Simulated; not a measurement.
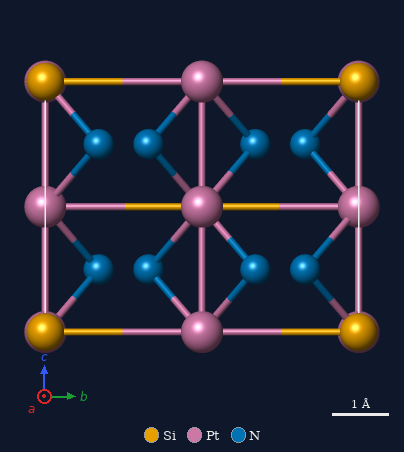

This is the input geometry for a relaxation of solid SiPt₂N₄ (built on the SrAl2Te4-97 type type). A ball-and-stick model of the conventional cell (2 times the calculation's cell), seen along the a axis. Lengths and directions refer to the drawn axes.

Level of theory: DFT, PBEsol, plane waves, PAW.

The input:
```yaml
crystal:
  lattice:
    - [-2.80610087, 2.80610087, 2.24271099]
    - [2.80610087, -2.80610087, 2.24271099]
    - [2.80610087, 2.80610087, -2.24271099]
  atoms:
    - { symbol: Si, position: [0.0, 0.0, 0.0] }
    - { symbol: Pt, position: [0.0, 0.5, 0.5] }
    - { symbol: Pt, position: [0.5, 0.0, 0.5] }
    - { symbol: "N", position: [0.07947153, 0.92052846, 0.5] }
    - { symbol: "N", position: [0.57947153, 0.07947153, 0.15894307] }
    - { symbol: "N", position: [0.92052846, 0.42052847, 0.84105693] }
    - { symbol: "N", position: [0.42052847, 0.57947153, 0.5] }
kpoints:
  mp_grid: { grid: [6, 6, 6] }
hamiltonian:
  xc: pbesol
scf:
  occupations: { method: fermi_dirac, width: 0.03 }
relax:
  f_tol: 0.01
  cell: {}
  max_steps: 120
```

Command:
```bash
dft run input.yaml --threads 4 --pin off --max-ram 4608MiB --backend cpu --events-out ev --progress --plain --runs-dir out
```

Q: Predict the outcome.

A: The largest moves relative to the cell, 0.41 Å, are those of N4, N5, N6 and N7. N4 goes along [1 −1 0]. Pt and Si stay in place. Cell: a = b 5.612 → 5.344 Å (−4.8 %), c 4.485 → 5.152 Å (+14.9 %). Volume +4.1 %. Among the contacts that change: Pt2–N4 2.845 → 2.446 Å, Pt2–N4 (another image) 1.758 → 2.132 Å, Pt2–Pt3 2.243 → 2.576 Å, Si1–Pt2 2.806 → 2.672 Å. Among the angles between lasting bonds that change: Pt2–N7–Pt3 79.3° → 74.3°. The space group stays I422 (No. 97). Over 13 accepted moves (16 points after the start) the energy falls by 1201 meV per atom. The largest force component goes from 8.6 to 0.00069 eV/Å. Pressure: 118.00 GPa at the start and 0.00 GPa at the end. The line search rejected the trial step at point 9 of the run, counted from 0. At 2 points the geometry stayed and the basis and grid were re-selected for the new cell (energy shift of 10.0 meV per atom at most each time).

Step by step:

```tsv
step	E − E(0), meV/atom	largest force component, eV/Å	pressure, GPa	volume, Å³/atom	note
0	0.00	8.6051	118.00	10.091	
1	-863.45	3.4451	47.89	10.996	
2	-1109.52	1.1902	14.00	11.898	
3	-1155.28	0.4043	3.14	12.041	
4	-1166.15	0.1607	-0.01	11.884	
5	-1172.90	0.1063	0.02	11.526	
6	-1177.79	0.1589	0.94	11.110	
7	-1181.90	0.1757	8.03	10.077	
8	-1185.46	0.0920	-0.19	10.821	
9	-1182.30	0.1262	-2.60	10.370	rejected
10	-1189.54	0.0961	-1.72	10.528	
11	-1190.47	0.0189	-0.28	10.516	
12	-1190.69	0.0066	-0.01	10.497	
13	-1200.70	0.0069	1.01	10.497	same geometry, new basis
14	-1201.30	0.0050	0.04	10.505	
15	-1201.29	0.0007	0.00	10.509	
16	-1201.34	0.0007	0.00	10.509	same geometry, new basis
```

The structure at the end:

```
CELL_PARAMETERS angstrom
-2.67198 2.67198 2.57584
2.67198 -2.67198 2.57584
2.67198 2.67198 -2.57584
ATOMIC_POSITIONS crystal
Si 0.00000 0.00000 0.00000
Pt 0.00000 0.50000 0.50000
Pt 0.50000 0.00000 0.50000
N 0.02517 0.97483 0.50000
N 0.52517 0.02517 0.05034
N 0.97483 0.47483 0.94966
N 0.47483 0.52517 0.50000
```

After the run, drawn alike:

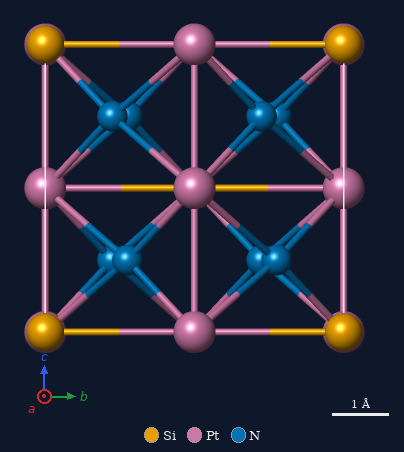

Run time: the PBEsol relaxation behind this (7 atoms in its input) needed 25 s (wall time) on 4 threads of Intel Xeon Platinum 8375C (Ice Lake), with a peak memory of 0.47 GiB. The host was shared, so the time is rough. The program was a development build.
